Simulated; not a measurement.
Molecular dynamics, with input and output: BH$_{2}$Cl$_{3}$O (part 1 of 4)

System: BH$_{2}$Cl$_{3}$O.
Method: RHF/cc-pVDZ.

It belongs to a series of runs on one base structure; here: dynamics from the highest image of the converged band. Figures and captions count atoms from 1; the log counts them from 0 in places.

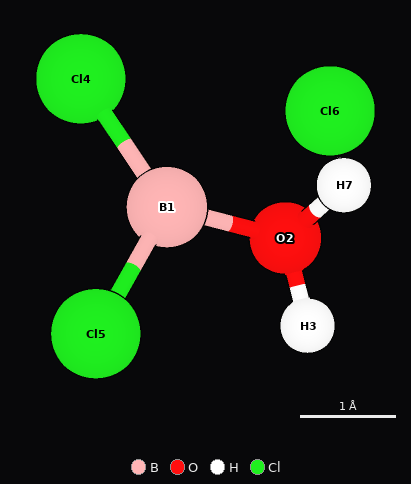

**Figure 1.** The input geometry (ball-and-stick view, seen at a tilt; atoms are numbered from 1 in the order of the input). Bond lengths as drawn: B–Cl 1.74 to 1.76 Å, B–O 1.48 Å and H–O 0.95 to 1.10 Å.

The input:
```yaml
crystal:
  periodic: [false, false, false]
  atoms:
    - { symbol: B, position_ang: [0.096653, -0.013435, 0.112867] }
    - { symbol: O, position_ang: [-0.061425, 0.0953, 1.576845] }
    - { symbol: H, position_ang: [-0.95766, -0.053263, 1.868254] }
    - { symbol: Cl, position_ang: [1.667342, -0.529748, -0.440572] }
    - { symbol: Cl, position_ang: [-1.379349, -0.305519, -0.792239] }
    - { symbol: Cl, position_ang: [0.314445, 2.435125, 0.46682] }
    - { symbol: H, position_ang: [0.122894, 1.178739, 1.562525] }
basis:
  gaussian: { orbitals: cc-pVDZ }
hamiltonian:
  xc: hf
md:
  timestep: 0.5
  n_steps: 76
  ensemble: nve
  temperature: 300.0
  initial_velocities: maxwell_boltzmann
  seed: 4753
```

Machine: 1 thread of Intel Xeon @ 2.50GHz (Skylake/Cascade Lake), 32 GiB of memory available, shared host.

Launch command:
```bash
dft run input.yaml --threads 1 --pin off --max-ram 2048MiB --backend cpu --events-out ev --progress --plain --runs-dir out
```

What the program printed:
```
Engine: dft, x86_64-unknown-linux-gnu
Functional definition: HF
  exchange = exact_x
  correlation = 0
1024 factors; integrals over basis functions are off by at most 2.9e-4 eV
mean field evaluation 1: about -40251.8149 eV, gradient 2.9e1 eV
mean field evaluation 2: about -40251.9419 eV, gradient 2.9e1 eV
mean field evaluation 4: about -40254.2617 eV, gradient 2.6e0 eV
mean field evaluation 8: about -40254.2979 eV, gradient 1.5e-4 eV
mean field -40254.29787093 eV, -1479.3181614135 hartree, gradient 2.1e-5 eV, S^2 0.000000; 0 other end points of the search recorded, 0 dependent functions left out
the calculation of the forces begins
reference -40254.29787093 eV, -1479.3181614135 hartree; 33, 33 occupied and 59, 59 virtual orbitals, 1024 factors
md step     0: t =     0.00 fs  T =   300.0 K  F+E_penalty+E_count = -40254.29787093 eV  E_kin = 0.193890 eV  conserved = -40254.10398093 eV  (35 SCF iters)
these checks for a lower state are left out or cut short: starts, cluster_reference, orbital_swaps, neighbouring_geometries, increment
1024 factors; integrals over basis functions are off by at most 2.9e-4 eV
mean field evaluation 16: about -40254.2930 eV, gradient 7.3e-3 eV
mean field -40254.29302332 eV, -1479.3179832671 hartree, gradient 8.1e-5 eV, S^2 0.000000; 0 other end points of the search recorded, 0 dependent functions left out
the calculation of the forces begins
reference -40254.29302332 eV, -1479.3179832671 hartree; 33, 33 occupied and 59, 59 virtual orbitals, 1024 factors
md step     1: t =     0.50 fs  T =   292.8 K  F+E_penalty+E_count = -40254.29302332 eV  E_kin = 0.189242 eV  conserved = -40254.10378181 eV  (35 SCF iters)
[... from here on the SCF iterations and repeated set-up lines of each step are left out, up to the last step ...]
md step     2: t =     1.00 fs  T =   273.9 K  F+E_penalty+E_count = -40254.28045128 eV  E_kin = 0.177029 eV  conserved = -40254.10342229 eV  (35 SCF iters)
md step     3: t =     1.50 fs  T =   251.4 K  F+E_penalty+E_count = -40254.26554938 eV  E_kin = 0.162479 eV  conserved = -40254.10307065 eV  (35 SCF iters)
md step     4: t =     2.00 fs  T =   233.4 K  F+E_penalty+E_count = -40254.25371396 eV  E_kin = 0.150862 eV  conserved = -40254.10285194 eV  (35 SCF iters)
md step     5: t =     2.50 fs  T =   225.1 K  F+E_penalty+E_count = -40254.24831354 eV  E_kin = 0.145487 eV  conserved = -40254.10282607 eV  (35 SCF iters)
md step     6: t =     3.00 fs  T =   227.0 K  F+E_penalty+E_count = -40254.24969272 eV  E_kin = 0.146706 eV  conserved = -40254.10298674 eV  (35 SCF iters)
md step     7: t =     3.50 fs  T =   235.2 K  F+E_penalty+E_count = -40254.25528179 eV  E_kin = 0.152022 eV  conserved = -40254.10326027 eV  (35 SCF iters)
md step     8: t =     4.00 fs  T =   243.4 K  F+E_penalty+E_count = -40254.26082478 eV  E_kin = 0.157318 eV  conserved = -40254.10350669 eV  (34 SCF iters)
md step     9: t =     4.50 fs  T =   246.1 K  F+E_penalty+E_count = -40254.26263151 eV  E_kin = 0.159079 eV  conserved = -40254.10355272 eV  (35 SCF iters)
md step    10: t =     5.00 fs  T =   242.9 K  F+E_penalty+E_count = -40254.26024320 eV  E_kin = 0.156959 eV  conserved = -40254.10328449 eV  (35 SCF iters)
md step    11: t =     5.50 fs  T =   240.2 K  F+E_penalty+E_count = -40254.25803454 eV  E_kin = 0.155261 eV  conserved = -40254.10277372 eV  (35 SCF iters)
md step    12: t =     6.00 fs  T =   250.1 K  F+E_penalty+E_count = -40254.26396041 eV  E_kin = 0.161659 eV  conserved = -40254.10230155 eV  (34 SCF iters)
md step    13: t =     6.50 fs  T =   283.3 K  F+E_penalty+E_count = -40254.28528638 eV  E_kin = 0.183118 eV  conserved = -40254.10216790 eV  (34 SCF iters)
md step    14: t =     7.00 fs  T =   343.1 K  F+E_penalty+E_count = -40254.32419476 eV  E_kin = 0.221771 eV  conserved = -40254.10242365 eV  (35 SCF iters)
md step    15: t =     7.50 fs  T =   424.3 K  F+E_penalty+E_count = -40254.37706876 eV  E_kin = 0.274223 eV  conserved = -40254.10284526 eV  (35 SCF iters)
md step    16: t =     8.00 fs  T =   517.7 K  F+E_penalty+E_count = -40254.43780523 eV  E_kin = 0.334607 eV  conserved = -40254.10319862 eV  (33 SCF iters)
md step    17: t =     8.50 fs  T =   615.8 K  F+E_penalty+E_count = -40254.50144326 eV  E_kin = 0.397960 eV  conserved = -40254.10348293 eV  (34 SCF iters)
md step    18: t =     9.00 fs  T =   712.6 K  F+E_penalty+E_count = -40254.56451012 eV  E_kin = 0.460575 eV  conserved = -40254.10393520 eV  (33 SCF iters)
md step    19: t =     9.50 fs  T =   800.1 K  F+E_penalty+E_count = -40254.62190014 eV  E_kin = 0.517076 eV  conserved = -40254.10482456 eV  (33 SCF iters)
md step    20: t =    10.00 fs  T =   862.0 K  F+E_penalty+E_count = -40254.66328199 eV  E_kin = 0.557135 eV  conserved = -40254.10614659 eV  (55 SCF iters)
md step    21: t =    10.50 fs  T =   876.2 K  F+E_penalty+E_count = -40254.67359342 eV  E_kin = 0.566273 eV  conserved = -40254.10732057 eV  (34 SCF iters)
md step    22: t =    11.00 fs  T =   827.2 K  F+E_penalty+E_count = -40254.64179987 eV  E_kin = 0.534604 eV  conserved = -40254.10719552 eV  (33 SCF iters)
md step    23: t =    11.50 fs  T =   730.4 K  F+E_penalty+E_count = -40254.57696075 eV  E_kin = 0.472064 eV  conserved = -40254.10489687 eV  (33 SCF iters)
md step    24: t =    12.00 fs  T =   645.5 K  F+E_penalty+E_count = -40254.51855355 eV  E_kin = 0.417156 eV  conserved = -40254.10139800 eV  (33 SCF iters)
md step    25: t =    12.50 fs  T =   650.6 K  F+E_penalty+E_count = -40254.52012993 eV  E_kin = 0.420490 eV  conserved = -40254.09964041 eV  (34 SCF iters)
md step    26: t =    13.00 fs  T =   783.0 K  F+E_penalty+E_count = -40254.60757209 eV  E_kin = 0.506083 eV  conserved = -40254.10148862 eV  (34 SCF iters)
md step    27: t =    13.50 fs  T =  1003.4 K  F+E_penalty+E_count = -40254.75380349 eV  E_kin = 0.648504 eV  conserved = -40254.10529977 eV  (34 SCF iters)
md step    28: t =    14.00 fs  T =  1227.2 K  F+E_penalty+E_count = -40254.90130731 eV  E_kin = 0.793152 eV  conserved = -40254.10815550 eV  (33 SCF iters)
md step    29: t =    14.50 fs  T =  1384.2 K  F+E_penalty+E_count = -40255.00356088 eV  E_kin = 0.894598 eV  conserved = -40254.10896245 eV  (33 SCF iters)
md step    30: t =    15.00 fs  T =  1446.5 K  F+E_penalty+E_count = -40255.04318238 eV  E_kin = 0.934841 eV  conserved = -40254.10834163 eV  (33 SCF iters)
md step    31: t =    15.50 fs  T =  1420.7 K  F+E_penalty+E_count = -40255.02533055 eV  E_kin = 0.918226 eV  conserved = -40254.10710502 eV  (34 SCF iters)
md step    32: t =    16.00 fs  T =  1331.8 K  F+E_penalty+E_count = -40254.96637528 eV  E_kin = 0.860720 eV  conserved = -40254.10565502 eV  (33 SCF iters)
md step    33: t =    16.50 fs  T =  1211.9 K  F+E_penalty+E_count = -40254.88740340 eV  E_kin = 0.783223 eV  conserved = -40254.10418090 eV  (35 SCF iters)
md step    34: t =    17.00 fs  T =  1095.4 K  F+E_penalty+E_count = -40254.81079916 eV  E_kin = 0.707942 eV  conserved = -40254.10285742 eV  (35 SCF iters)
md step    35: t =    17.50 fs  T =  1013.9 K  F+E_penalty+E_count = -40254.75717206 eV  E_kin = 0.655312 eV  conserved = -40254.10185988 eV  (35 SCF iters)
md step    36: t =    18.00 fs  T =   991.8 K  F+E_penalty+E_count = -40254.74232258 eV  E_kin = 0.641000 eV  conserved = -40254.10132288 eV  (35 SCF iters)
md step    37: t =    18.50 fs  T =  1042.1 K  F+E_penalty+E_count = -40254.77485683 eV  E_kin = 0.673529 eV  conserved = -40254.10132752 eV  (35 SCF iters)
md step    38: t =    19.00 fs  T =  1164.8 K  F+E_penalty+E_count = -40254.85473803 eV  E_kin = 0.752832 eV  conserved = -40254.10190618 eV  (35 SCF iters)
md step    39: t =    19.50 fs  T =  1345.7 K  F+E_penalty+E_count = -40254.97277660 eV  E_kin = 0.869739 eV  conserved = -40254.10303736 eV  (35 SCF iters)
md step    40: t =    20.00 fs  T =  1557.4 K  F+E_penalty+E_count = -40255.11116871 eV  E_kin = 1.006551 eV  conserved = -40254.10461758 eV  (34 SCF iters)
md step    41: t =    20.50 fs  T =  1762.4 K  F+E_penalty+E_count = -40255.24548491 eV  E_kin = 1.139066 eV  conserved = -40254.10641853 eV  (34 SCF iters)
md step    42: t =    21.00 fs  T =  1919.6 K  F+E_penalty+E_count = -40255.34867383 eV  E_kin = 1.240628 eV  conserved = -40254.10804535 eV  (34 SCF iters)
md step    43: t =    21.50 fs  T =  1993.9 K  F+E_penalty+E_count = -40255.39757678 eV  E_kin = 1.288682 eV  conserved = -40254.10889502 eV  (33 SCF iters)
md step    44: t =    22.00 fs  T =  1971.3 K  F+E_penalty+E_count = -40255.38223951 eV  E_kin = 1.274035 eV  conserved = -40254.10820442 eV  (33 SCF iters)
md step    45: t =    22.50 fs  T =  1874.0 K  F+E_penalty+E_count = -40255.31670451 eV  E_kin = 1.211195 eV  conserved = -40254.10550931 eV  (33 SCF iters)
md step    46: t =    23.00 fs  T =  1767.1 K  F+E_penalty+E_count = -40255.24384375 eV  E_kin = 1.142098 eV  conserved = -40254.10174541 eV  (33 SCF iters)
md step    47: t =    23.50 fs  T =  1732.9 K  F+E_penalty+E_count = -40255.21954268 eV  E_kin = 1.119943 eV  conserved = -40254.09959963 eV  (33 SCF iters)
md step    48: t =    24.00 fs  T =  1815.3 K  F+E_penalty+E_count = -40255.27432599 eV  E_kin = 1.173215 eV  conserved = -40254.10111073 eV  (33 SCF iters)
md step    49: t =    24.50 fs  T =  1982.0 K  F+E_penalty+E_count = -40255.38595902 eV  E_kin = 1.280968 eV  conserved = -40254.10499101 eV  (33 SCF iters)
md step    50: t =    25.00 fs  T =  2149.4 K  F+E_penalty+E_count = -40255.49725946 eV  E_kin = 1.389125 eV  conserved = -40254.10813442 eV  (33 SCF iters)
md step    51: t =    25.50 fs  T =  2244.5 K  F+E_penalty+E_count = -40255.55953612 eV  E_kin = 1.450605 eV  conserved = -40254.10893162 eV  (33 SCF iters)
md step    52: t =    26.00 fs  T =  2242.6 K  F+E_penalty+E_count = -40255.55725317 eV  E_kin = 1.449376 eV  conserved = -40254.10787715 eV  (34 SCF iters)
md step    53: t =    26.50 fs  T =  2161.3 K  F+E_penalty+E_count = -40255.50301325 eV  E_kin = 1.396846 eV  conserved = -40254.10616770 eV  (55 SCF iters)
md step    54: t =    27.00 fs  T =  2036.4 K  F+E_penalty+E_count = -40255.42076977 eV  E_kin = 1.316114 eV  conserved = -40254.10465555 eV  (35 SCF iters)
md step    55: t =    27.50 fs  T =  1901.9 K  F+E_penalty+E_count = -40255.33283405 eV  E_kin = 1.229186 eV  conserved = -40254.10364820 eV  (35 SCF iters)
md step    56: t =    28.00 fs  T =  1781.8 K  F+E_penalty+E_count = -40255.25467227 eV  E_kin = 1.151598 eV  conserved = -40254.10307472 eV  (35 SCF iters)
md step    57: t =    28.50 fs  T =  1690.9 K  F+E_penalty+E_count = -40255.19554466 eV  E_kin = 1.092852 eV  conserved = -40254.10269243 eV  (35 SCF iters)
md step    58: t =    29.00 fs  T =  1639.5 K  F+E_penalty+E_count = -40255.16188661 eV  E_kin = 1.059604 eV  conserved = -40254.10228234 eV  (35 SCF iters)
md step    59: t =    29.50 fs  T =  1637.7 K  F+E_penalty+E_count = -40255.16028986 eV  E_kin = 1.058437 eV  conserved = -40254.10185262 eV  (35 SCF iters)
md step    60: t =    30.00 fs  T =  1694.9 K  F+E_penalty+E_count = -40255.19713885 eV  E_kin = 1.095416 eV  conserved = -40254.10172245 eV  (35 SCF iters)
md step    61: t =    30.50 fs  T =  1812.8 K  F+E_penalty+E_count = -40255.27394525 eV  E_kin = 1.171629 eV  conserved = -40254.10231608 eV  (35 SCF iters)
md step    62: t =    31.00 fs  T =  1976.8 K  F+E_penalty+E_count = -40255.38133558 eV  E_kin = 1.277632 eV  conserved = -40254.10370348 eV  (35 SCF iters)
md step    63: t =    31.50 fs  T =  2153.2 K  F+E_penalty+E_count = -40255.49732922 eV  E_kin = 1.391602 eV  conserved = -40254.10572758 eV  (35 SCF iters)
md step    64: t =    32.00 fs  T =  2295.2 K  F+E_penalty+E_count = -40255.59119578 eV  E_kin = 1.483370 eV  conserved = -40254.10782574 eV  (34 SCF iters)
md step    65: t =    32.50 fs  T =  2356.3 K  F+E_penalty+E_count = -40255.63219051 eV  E_kin = 1.522899 eV  conserved = -40254.10929150 eV  (34 SCF iters)
md step    66: t =    33.00 fs  T =  2308.2 K  F+E_penalty+E_count = -40255.60095610 eV  E_kin = 1.491780 eV  conserved = -40254.10917579 eV  (34 SCF iters)
md step    67: t =    33.50 fs  T =  2161.6 K  F+E_penalty+E_count = -40255.50367540 eV  E_kin = 1.397036 eV  conserved = -40254.10663915 eV  (34 SCF iters)
md step    68: t =    34.00 fs  T =  1981.0 K  F+E_penalty+E_count = -40255.38256988 eV  E_kin = 1.280349 eV  conserved = -40254.10222041 eV  (35 SCF iters)
md step    69: t =    34.50 fs  T =  1866.5 K  F+E_penalty+E_count = -40255.30508063 eV  E_kin = 1.206334 eV  conserved = -40254.09874619 eV  (35 SCF iters)
md step    70: t =    35.00 fs  T =  1892.2 K  F+E_penalty+E_count = -40255.32215717 eV  E_kin = 1.222908 eV  conserved = -40254.09924878 eV  (34 SCF iters)
md step    71: t =    35.50 fs  T =  2046.9 K  F+E_penalty+E_count = -40255.42627523 eV  E_kin = 1.322909 eV  conserved = -40254.10336575 eV  (34 SCF iters)
md step    72: t =    36.00 fs  T =  2241.7 K  F+E_penalty+E_count = -40255.55652964 eV  E_kin = 1.448792 eV  conserved = -40254.10773779 eV  (33 SCF iters)
md step    73: t =    36.50 fs  T =  2376.4 K  F+E_penalty+E_count = -40255.64565119 eV  E_kin = 1.535895 eV  conserved = -40254.10975643 eV  (34 SCF iters)
md step    74: t =    37.00 fs  T =  2398.2 K  F+E_penalty+E_count = -40255.65912524 eV  E_kin = 1.549929 eV  conserved = -40254.10919636 eV  (34 SCF iters)
md step    75: t =    37.50 fs  T =  2311.8 K  F+E_penalty+E_count = -40255.60128231 eV  E_kin = 1.494121 eV  conserved = -40254.10716158 eV  (34 SCF iters)
these checks for a lower state are left out or cut short: starts, cluster_reference, orbital_swaps, neighbouring_geometries, increment
1017 factors; integrals over basis functions are off by at most 1.2e-3 eV
mean field evaluation 576: about -40255.5003 eV, gradient 2.7e-3 eV
mean field -40255.50032646 eV, -1479.3623508393 hartree, gradient 3.7e-5 eV, S^2 0.000000; 0 other end points of the search recorded, 0 dependent functions left out
the calculation of the forces begins
reference -40255.50032646 eV, -1479.3623508393 hartree; 33, 33 occupied and 59, 59 virtual orbitals, 1017 factors
1017 factors; integrals over basis functions are off by at most 1.2e-3 eV
mean field -40255.50032646 eV, -1479.3623508393 hartree, gradient 3.7e-5 eV, S^2 0.000000; 1 other end points of the search recorded, 0 dependent functions left out
the calculation of the forces begins
reference -40255.50032646 eV, -1479.3623508393 hartree; 33, 33 occupied and 59, 59 virtual orbitals, 1017 factors
md step    76: t =    38.00 fs  T =  2159.1 K  F+E_penalty+E_count = -40255.50032646 eV  E_kin = 1.395432 eV  conserved = -40254.10489445 eV  (36 SCF iters)
```

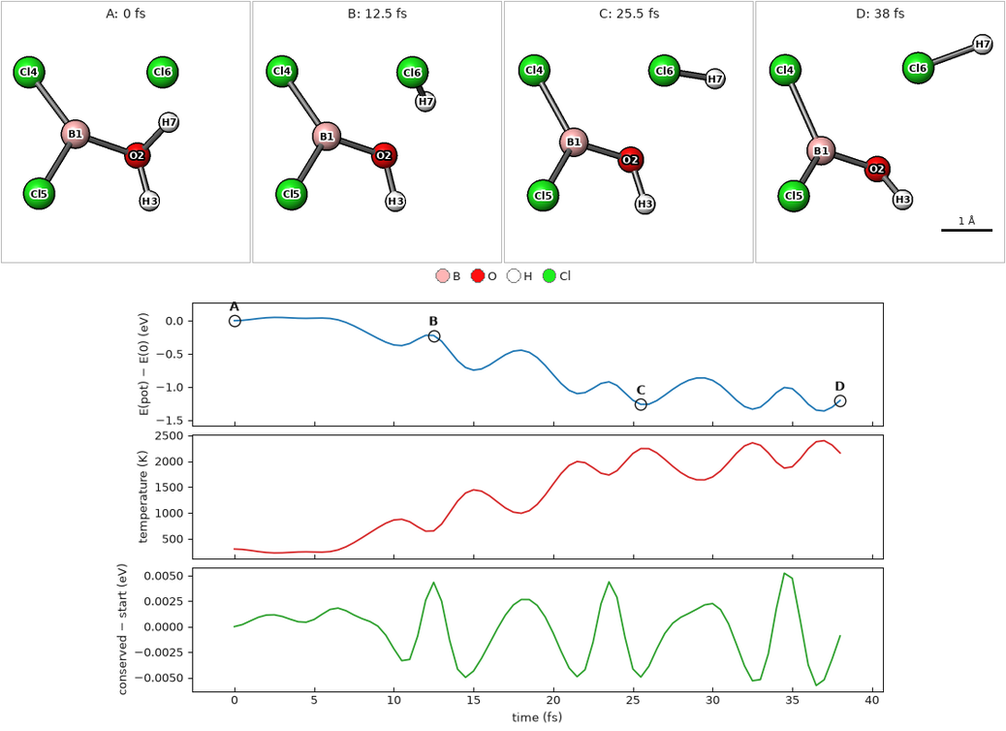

**Figure 2.** Frames of the molecular dynamics (ball-and-stick, seen at a tilt) above the curves, on which the letters mark them. The trajectory kept here has 77 frames over 38 fs. The temperature starts at 300 K, ranges from 225 to 2398 K and averages 1959 K over the second half. The potential energy ends 1.202 eV below its first value. The conserved quantity stays within 0.011 eV. After an unweighted best fit of the last frame on the first, the root-mean-square displacement is 0.88 Å, and H7 has moved furthest (2.01 Å).

```
Total energy: -40255.50032646 eV, -1479.3623508393 hartree
Atom 0 at     0.029825    -0.470454     0.276101 Å, force     0.191233     1.204086    -0.599230 eV/Å
Atom 1 at    -0.101419    -0.343173     1.595236 Å, force     1.630721    -1.058037    -0.763007 eV/Å
Atom 2 at    -0.917062    -0.013322     1.863220 Å, force    -1.695939     0.402181     0.561800 eV/Å
Atom 3 at     1.704565    -0.454111    -0.409672 Å, force    -1.167716    -0.673359     0.225358 eV/Å
Atom 4 at    -1.436402    -0.260468    -0.803302 Å, force     1.062635    -0.509706     0.568654 eV/Å
Atom 5 at     0.355863     2.584179     0.395028 Å, force     0.577670     2.417877     1.814430 eV/Å
Atom 6 at     0.674539     3.512936     1.352288 Å, force    -0.598604    -1.783042    -1.808004 eV/Å
Dipole moment:    -0.217435     0.302522     0.525597 e Å
```

Trajectory as extended XYZ (Å, eV, eV/Å), 77 frames, from step=0 to step=76:
```
7
Properties=species:S:1:pos:R:3:forces:R:3 step=0 time_fs=0.0 energy=-40254.29787 temperature=300.0
B     0.0967   -0.0134    0.1129   -0.0165   0.0126   0.0149
O    -0.0614    0.0953    1.5768    0.0190   0.0214   0.0330
H    -0.9577   -0.0533    1.8683   -0.0153  -0.0187  -0.0127
Cl    1.6673   -0.5297   -0.4406    0.0083  -0.0074  -0.0103
Cl   -1.3793   -0.3055   -0.7922    0.0003   0.0003  -0.0068
Cl    0.3144    2.4351    0.4668   -0.0009  -0.0092   0.0085
H     0.1229    1.1787    1.5625    0.0051   0.0009  -0.0267
7
Properties=species:S:1:pos:R:3:forces:R:3 step=1 time_fs=0.5 energy=-40254.29302 temperature=292.8
B     0.0949   -0.0132    0.1118    0.0244  -0.0222   0.0998
O    -0.0609    0.0940    1.5743   -0.4942  -0.0704   0.2173
H    -0.9655   -0.0666    1.8714    0.5869   0.1480  -0.2048
Cl    1.6680   -0.5288   -0.4392   -0.0037  -0.0004  -0.0303
Cl   -1.3800   -0.3047   -0.7914   -0.0397  -0.0078  -0.0526
Cl    0.3146    2.4340    0.4661    0.0162  -0.0107   0.0626
H     0.1369    1.1867    1.5633   -0.0899  -0.0364  -0.0920
7
Properties=species:S:1:pos:R:3:forces:R:3 step=2 time_fs=1.0 energy=-40254.28045 temperature=273.9
B     0.0931   -0.0130    0.1107    0.0658  -0.0582   0.1845
O    -0.0604    0.0926    1.5717   -0.9001  -0.1649   0.3657
H    -0.9719   -0.0797    1.8740    1.0709   0.2971  -0.3611
Cl    1.6686   -0.5278   -0.4379   -0.0158   0.0067  -0.0500
Cl   -1.3806   -0.3040   -0.7906   -0.0796  -0.0156  -0.0982
Cl    0.3147    2.4330    0.4653    0.0338  -0.0145   0.1187
H     0.1508    1.1946    1.5638   -0.1750  -0.0507  -0.1596
7
Properties=species:S:1:pos:R:3:forces:R:3 step=3 time_fs=1.5 energy=-40254.26555 temperature=251.4
B     0.0914   -0.0129    0.1096    0.1077  -0.0956   0.2673
O    -0.0600    0.0913    1.5692   -1.1604  -0.2491   0.4628
H    -0.9758   -0.0920    1.8758    1.3973   0.4171  -0.4668
Cl    1.6692   -0.5268   -0.4366   -0.0283   0.0141  -0.0692
Cl   -1.3813   -0.3032   -0.7898   -0.1186  -0.0230  -0.1427
Cl    0.3148    2.4319    0.4646    0.0518  -0.0207   0.1764
H     0.1642    1.2024    1.5639   -0.2495  -0.0428  -0.2279
7
Properties=species:S:1:pos:R:3:forces:R:3 step=4 time_fs=2.0 energy=-40254.25371 temperature=233.4
B     0.0897   -0.0127    0.1086    0.1500  -0.1353   0.3472
O    -0.0598    0.0899    1.5668   -1.2586  -0.3137   0.5006
H    -0.9763   -0.1033    1.8765    1.5495   0.5000  -0.5145
Cl    1.6698   -0.5258   -0.4353   -0.0412   0.0218  -0.0876
Cl   -1.3819   -0.3024   -0.7891   -0.1562  -0.0297  -0.1856
Cl    0.3149    2.4308    0.4639    0.0698  -0.0293   0.2355
H     0.1770    1.2101    1.5635   -0.3133  -0.0138  -0.2956
```

Run time: the run behind this (7 atoms in its input) took 4.1 min of wall time on one thread of Intel Xeon Platinum 8259CL (Skylake/Cascade Lake). The machine was shared, and the program was a development build.
